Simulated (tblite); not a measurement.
**Geometry relaxation of C3H6O4Si**

- system: C3H6O4Si
- method: GFN2-xTB geometry optimisation, gas phase (tblite 0.8.0)

It belongs to a series of runs on one base structure; here: H on Si replaced by COOH.

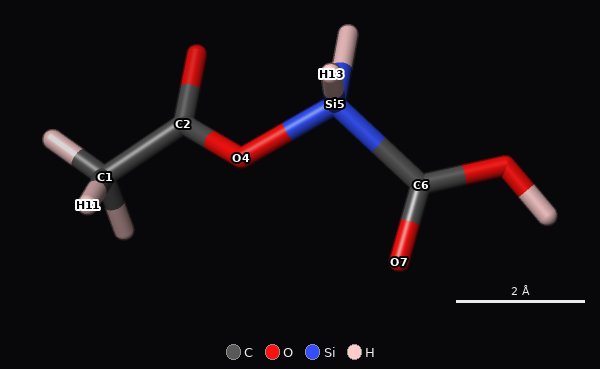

The structure as given in the input (stick view, seen at a tilt; atoms are numbered from 1 in the order of the input). Bond lengths as drawn: C–C 1.50 Å, C–H 1.09 to 1.11 Å, C–O 1.24 to 1.39 Å, C–Si 1.84 Å, H–O 1.02 Å, H–Si 1.47 Å and O–Si 1.73 Å.

**Input file**
```
{"job": {"kind": "relax", "xc": "GFN2-xTB", "basis": "xTB"}, "charge": 0, "multiplicity": 1}
C     -2.803900    -0.417000     0.049400
C     -1.566400     0.373700    -0.248600
O     -1.521100     1.287500    -1.088200
O     -0.444500     0.012700     0.490800
Si     1.058000     0.840000     0.257300
C      2.339200    -0.471600     0.103800
O      2.078700    -1.580500     0.668200
O      3.539400    -0.309400    -0.552500
H     -3.709000     0.082500    -0.302500
H     -2.676200    -1.395600    -0.467700
H     -2.800400    -0.613100     1.133500
H      0.988700     1.671200    -0.951700
H      1.344600     1.627100     1.460300
H      4.172200    -1.107900    -0.574300
```

The first line tells a small driver script what to run in tblite; the rest is the geometry in Å.

Command:
```bash
OMP_NUM_THREADS=1 python <driver script> task.json out
```

**The program's output**
```
step      E/eV     max force
  0    -748.53742    5.462
  1    -748.78416    5.223
  2    -749.00814    0.967
  3    -749.04398    0.582
  4    -749.12290    0.858
  5    -749.15182    0.598
  6    -749.18327    0.580
  7    -749.19494    0.333
  8    -749.20132    0.272
  9    -749.21190    0.211
 10    -749.21756    0.226
 11    -749.22479    0.238
 12    -749.22996    0.218
 13    -749.23602    0.211
 14    -749.24211    0.212
 15    -749.24757    0.170
 16    -749.25067    0.115
 17    -749.25228    0.106
 18    -749.25348    0.118
 19    -749.25477    0.132
 20    -749.25623    0.122
 21    -749.25765    0.131
 22    -749.25875    0.108
 23    -749.25960    0.070
 24    -749.26038    0.071
 25    -749.26118    0.083
 26    -749.26196    0.087
 27    -749.26266    0.080
 28    -749.26327    0.065
 29    -749.26379    0.054
 30    -749.26428    0.063
 31    -749.26489    0.094
 32    -749.26580    0.119
 33    -749.26711    0.120
 34    -749.26869    0.140
 35    -749.27033    0.140
 36    -749.27187    0.106
 37    -749.27333    0.102
 38    -749.27488    0.111
 39    -749.27655    0.100
 40    -749.27814    0.206
 41    -749.27893    0.227
 42    -749.28095    0.161
 43    -749.28230    0.113
 44    -749.28328    0.096
 45    -749.28378    0.061
 46    -749.28421    0.064
 47    -749.28475    0.063
 48    -749.28542    0.063
 49    -749.28628    0.078
 50    -749.28706    0.088
 51    -749.28814    0.095
 52    -749.28908    0.075
 53    -749.29071    0.077
 54    -749.29203    0.115
 55    -749.29326    0.087
 56    -749.29395    0.177
 57    -749.29492    0.090
 58    -749.29588    0.138
 59    -749.29798    0.243
 60    -749.30051    0.260
 61    -749.30332    0.256
 62    -749.30558    0.111
 63    -749.30683    0.117
 64    -749.30770    0.217
 65    -749.30867    0.187
 66    -749.31061    0.122
 67    -749.31138    0.099
 68    -749.31295    0.084
 69    -749.31379    0.079
 70    -749.31435    0.061
 71    -749.31469    0.055
 72    -749.31512    0.053
 73    -749.31566    0.053
 74    -749.31615    0.057
 75    -749.31648    0.064
 76    -749.31681    0.063
 77    -749.31725    0.052
 78    -749.31787    0.050
 79    -749.31826    0.042
 80    -749.31838    0.030
 81    -749.31843    0.017
 82    -749.31847    0.015
 83    -749.31851    0.014
 84    -749.31854    0.022
 85    -749.31858    0.028
 86    -749.31865    0.027
 87    -749.31873    0.021
 88    -749.31879    0.022
 89    -749.31884    0.030
 90    -749.31890    0.034
 91    -749.31899    0.041
 92    -749.31914    0.041
 93    -749.31930    0.034
 94    -749.31945    0.029
 95    -749.31958    0.034
 96    -749.31974    0.043
 97    -749.31996    0.041
 98    -749.32013    0.030
 99    -749.32022    0.021
100    -749.32026    0.020
101    -749.32031    0.022
102    -749.32038    0.039
103    -749.32047    0.028
104    -749.32054    0.027
105    -749.32058    0.038
106    -749.32061    0.048
107    -749.32067    0.055
108    -749.32081    0.059
109    -749.32102    0.052
110    -749.32119    0.030
111    -749.32126    0.011
112    -749.32128    0.009
```

**Trajectory as extended XYZ (Å, eV, eV/Å), 8 of the 113 frames kept, from step=0 to step=112**
```
14
Properties=species:S:1:pos:R:3:forces:R:3 step=0 energy=-748.53742
C    -2.8039   -0.4170    0.0494    0.7840  -0.7290   0.2950
C    -1.5664    0.3737   -0.2486    1.1530   2.0260  -1.3310
O    -1.5211    1.2875   -1.0882   -0.0140  -2.3190   2.1920
O    -0.4445    0.0127    0.4908   -0.3260   1.2760  -1.3320
Si    1.0580    0.8400    0.2573   -1.9590   0.9910  -0.1730
C     2.3392   -0.4716    0.1038    1.6920  -5.1020   0.9700
O     2.0787   -1.5805    0.6682    1.0640   3.2660  -1.7860
O     3.5394   -0.3094   -0.5525   -0.7180  -0.6340   0.5820
H    -3.7090    0.0825   -0.3025    0.3500  -0.0930   0.1320
H    -2.6762   -1.3956   -0.4677   -0.2430   0.5840   0.3320
H    -2.8004   -0.6131    1.1335   -0.2960   0.0340  -0.4470
H     0.9887    1.6712   -0.9517    0.1120  -0.2060   0.2180
H     1.3446    1.6271    1.4603   -0.1790  -0.1590  -0.0030
H     4.1722   -1.1079   -0.5743   -1.4210   1.0640   0.3520
14
Properties=species:S:1:pos:R:3:forces:R:3 step=16 energy=-749.25067
C    -2.7143   -0.4288    0.0825   -0.0640  -0.0230  -0.0110
C    -1.5547    0.4424   -0.2848   -0.0420   0.0110  -0.0200
O    -1.5880    1.3319   -1.0878    0.0220   0.0150   0.0550
O    -0.4407    0.1065    0.3708    0.0150   0.0780  -0.0830
Si    1.0253    0.8370    0.2128    0.0750  -0.0330  -0.0050
C     2.2626   -0.6264    0.1418    0.1040   0.0130   0.0310
O     2.1540   -1.7139    0.6430   -0.0170  -0.0610  -0.0150
O     3.3697   -0.2547   -0.5138    0.0650   0.0510  -0.0300
H    -3.6307    0.0460   -0.2502   -0.0960  -0.0300   0.0210
H    -2.6008   -1.3846   -0.4241    0.0000  -0.0440  -0.0070
H    -2.7312   -0.6124    1.1525    0.0050   0.0180   0.0120
H     1.1831    1.6361   -0.9876    0.0110  -0.0020  -0.0370
H     1.2221    1.5800    1.4506   -0.0140   0.0440   0.0550
H     4.0431   -0.9595   -0.5279   -0.0640  -0.0370   0.0330
14
Properties=species:S:1:pos:R:3:forces:R:3 step=32 energy=-749.26580
C    -2.7158   -0.4370    0.0888    0.0080   0.0050   0.0010
C    -1.5940    0.4795   -0.3029   -0.0110   0.0070  -0.0170
O    -1.6870    1.4138   -1.0465    0.0330   0.0120   0.0440
O    -0.4369    0.1241    0.2674   -0.0300  -0.0590  -0.0080
Si    1.0416    0.8339    0.1991   -0.0140  -0.0170  -0.0230
C     2.2804   -0.6320    0.1597    0.0140  -0.0210  -0.0520
O     2.1457   -1.7421    0.6018   -0.0320  -0.0370   0.0320
O     3.4068   -0.2522   -0.4590    0.0240   0.0200  -0.0150
H    -3.6642   -0.0090   -0.2231    0.0060  -0.0340   0.0090
H    -2.5681   -1.3989   -0.3999   -0.0090   0.0140   0.0090
H    -2.6983   -0.5991    1.1634   -0.0140  -0.0020  -0.0050
H     1.2699    1.6136   -1.0002    0.0070   0.0720  -0.0940
H     1.1705    1.5889    1.4374    0.0230   0.0400   0.0700
H     4.0486   -0.9839   -0.5081   -0.0070   0.0000   0.0490
14
Properties=species:S:1:pos:R:3:forces:R:3 step=48 energy=-749.28542
C    -2.6928   -0.4609    0.1043    0.0150   0.0280  -0.0010
C    -1.6278    0.5248   -0.2762    0.0370   0.0450   0.0240
O    -1.8040    1.6080   -0.7559   -0.0070  -0.0390   0.0310
O    -0.4045    0.0537    0.0001    0.0070   0.0230  -0.0030
Si    1.0369    0.8375    0.0464    0.0080  -0.0040   0.0010
C     2.2595   -0.6372    0.0975   -0.0060  -0.0270   0.0210
O     2.0427   -1.7427    0.5215   -0.0110  -0.0190  -0.0090
O     3.4711   -0.2850   -0.3505   -0.0020   0.0200   0.0390
H    -3.6691   -0.1023   -0.2050   -0.0070   0.0000  -0.0310
H    -2.4752   -1.4261   -0.3461   -0.0090   0.0070  -0.0030
H    -2.6718   -0.5828    1.1856   -0.0090  -0.0260   0.0040
H     1.3251    1.6878   -1.0978   -0.0310  -0.0400  -0.0330
H     1.1173    1.5557    1.3171   -0.0180   0.0220  -0.0030
H     4.0918   -1.0310   -0.2632    0.0320   0.0080  -0.0380
14
Properties=species:S:1:pos:R:3:forces:R:3 step=64 energy=-749.30770
C    -2.6988   -0.4547    0.0877    0.0230   0.0150  -0.0170
C    -1.6005    0.5426   -0.1235    0.0280   0.1390  -0.0470
O    -1.7272    1.7055   -0.3949   -0.0500  -0.1950   0.0800
O    -0.3953   -0.0183    0.0238   -0.0160   0.0530   0.0260
Si    1.0258    0.8086   -0.0327   -0.0210   0.0100  -0.0140
C     2.2633   -0.6470    0.0965    0.0200  -0.0180  -0.0180
O     2.0214   -1.7938    0.3680    0.0070  -0.0050  -0.0030
O     3.5090   -0.2371   -0.1771   -0.0190  -0.0010  -0.0440
H    -3.6409   -0.0777   -0.2946   -0.0220   0.0190  -0.0230
H    -2.4195   -1.3858   -0.3956   -0.0540  -0.0500  -0.0510
H    -2.7950   -0.6550    1.1524    0.0070   0.0390   0.0440
H     1.2053    1.5088   -1.2974    0.0200  -0.0260  -0.0060
H     1.1259    1.6948    1.1205    0.0350   0.0010   0.0190
H     4.1257   -0.9911   -0.1552    0.0420   0.0190   0.0530
14
Properties=species:S:1:pos:R:3:forces:R:3 step=80 energy=-749.31838
C    -2.7187   -0.4565    0.0775    0.0060   0.0030  -0.0040
C    -1.6175    0.5528   -0.0593   -0.0080   0.0120   0.0260
O    -1.7626    1.7329   -0.2108    0.0110  -0.0050  -0.0110
O    -0.4060   -0.0087    0.0216   -0.0140   0.0020  -0.0020
Si    1.0303    0.7850   -0.0870   -0.0080  -0.0050  -0.0080
C     2.2736   -0.6629    0.0715    0.0100   0.0000  -0.0030
O     2.0498   -1.8217    0.3028    0.0070  -0.0080   0.0000
O     3.5204   -0.2078   -0.1149    0.0010  -0.0030   0.0040
H    -3.6444   -0.0570   -0.3260    0.0040   0.0020   0.0090
H    -2.4387   -1.3771   -0.4265   -0.0080  -0.0070  -0.0040
H    -2.8574   -0.6770    1.1352    0.0090   0.0070  -0.0110
H     1.1907    1.4163   -1.3911   -0.0080   0.0030   0.0040
H     1.2125    1.7137    1.0226   -0.0100  -0.0050  -0.0040
H     4.1673   -0.9325   -0.0376    0.0070   0.0050   0.0040
14
Properties=species:S:1:pos:R:3:forces:R:3 step=96 energy=-749.31974
C    -2.7342   -0.4405    0.0789   -0.0080  -0.0010  -0.0010
C    -1.6164    0.5491   -0.0595   -0.0060   0.0040  -0.0280
O    -1.7379    1.7282   -0.2373    0.0100  -0.0140   0.0120
O    -0.4160   -0.0331    0.0408    0.0030  -0.0080   0.0110
Si    1.0227    0.7549   -0.0847    0.0030   0.0280  -0.0210
C     2.2915   -0.6726    0.0702    0.0130   0.0250  -0.0330
O     2.0972   -1.8387    0.2881   -0.0130  -0.0210   0.0170
O     3.5274   -0.1837   -0.1064   -0.0110   0.0080   0.0310
H    -3.6614   -0.0177   -0.2969    0.0140   0.0080   0.0070
H    -2.4796   -1.3530   -0.4535   -0.0170  -0.0030   0.0110
H    -2.8533   -0.6834    1.1336    0.0060  -0.0080  -0.0060
H     1.1602    1.3863   -1.3919    0.0090  -0.0120   0.0080
H     1.2043    1.6925    1.0175    0.0020  -0.0070   0.0050
H     4.1948   -0.8887   -0.0211   -0.0050   0.0010  -0.0130
14
Properties=species:S:1:pos:R:3:forces:R:3 step=112 energy=-749.32128
C    -2.7495   -0.4261    0.0882    0.0030   0.0010   0.0030
C    -1.6067    0.5300   -0.0733    0.0000   0.0000   0.0010
O    -1.7008    1.7123   -0.2491   -0.0040   0.0070  -0.0050
O    -0.4176   -0.0760    0.0121    0.0060   0.0010   0.0050
Si    1.0142    0.7310   -0.1028    0.0000   0.0010   0.0010
C     2.3049   -0.6741    0.0647   -0.0060   0.0040  -0.0010
O     2.1321   -1.8490    0.2514   -0.0040  -0.0040  -0.0010
O     3.5325   -0.1504   -0.0587    0.0060   0.0060  -0.0010
H    -3.6755    0.0414   -0.2324    0.0000  -0.0010   0.0030
H    -2.5560   -1.3326   -0.4787    0.0020   0.0020  -0.0040
H    -2.8271   -0.6964    1.1400    0.0000  -0.0060   0.0010
H     1.1592    1.3622   -1.4083    0.0000  -0.0020  -0.0060
H     1.1743    1.6682    1.0028   -0.0020  -0.0040   0.0000
H     4.2152   -0.8410    0.0218   -0.0010  -0.0040   0.0040
```

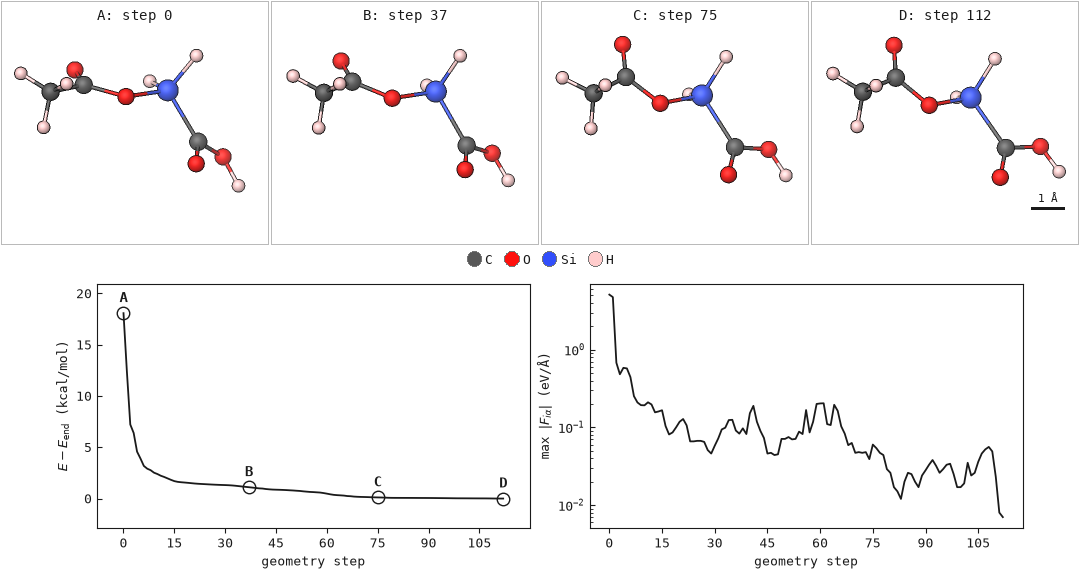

Frames of the relaxation (ball-and-stick view, seen at a tilt) above the curves, on which the letters mark them (steps are counted from 0).

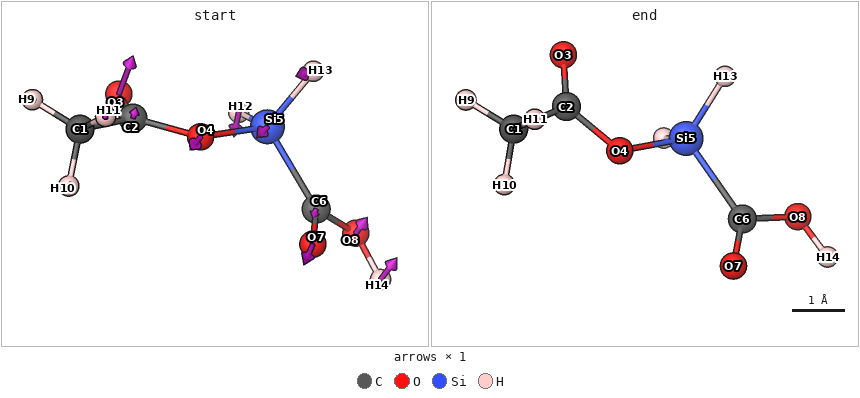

Before (left) and after (right) the relaxation, at one scale (ball-and-stick view, seen at a tilt). The pink arrows give the displacements, at true length. O3 moves most after the best rigid fit: 0.97 Å. Largest moves by element: O 0.97 Å, H 0.63 Å, Si 0.38 Å, C 0.25 Å. Among the contacts that change: O4–Si5 1.731 → 1.648 Å, Si5–C6 1.840 → 1.915 Å, C6–O7 1.271 → 1.202 Å, C2–O4 1.391 → 1.337 Å. Among the angles that change: Si5–C6–O8 124.2° → 108.8°, Si5–C6–O7 116.2° → 129.3°, C6–O8–H14 117.3° → 110.9°. After 112 geometry steps the energy has fallen by 18.1 kcal/mol. Largest force component: 5.1 eV/Å at the start, 0.007 eV/Å at the end. (Atoms are counted from 1 in the order of the input.)

**Key numbers**

| quantity | value |
| --- | --- |
| outcome | converged |
| total energy | −749.3213 eV |
| hardware | 1 CPU thread, shared host |
| wall time | 1.1 s |
| peak memory | 0.18 GiB |

Hardware: one thread of Arm Neoverse N1. The machine was shared with other jobs.
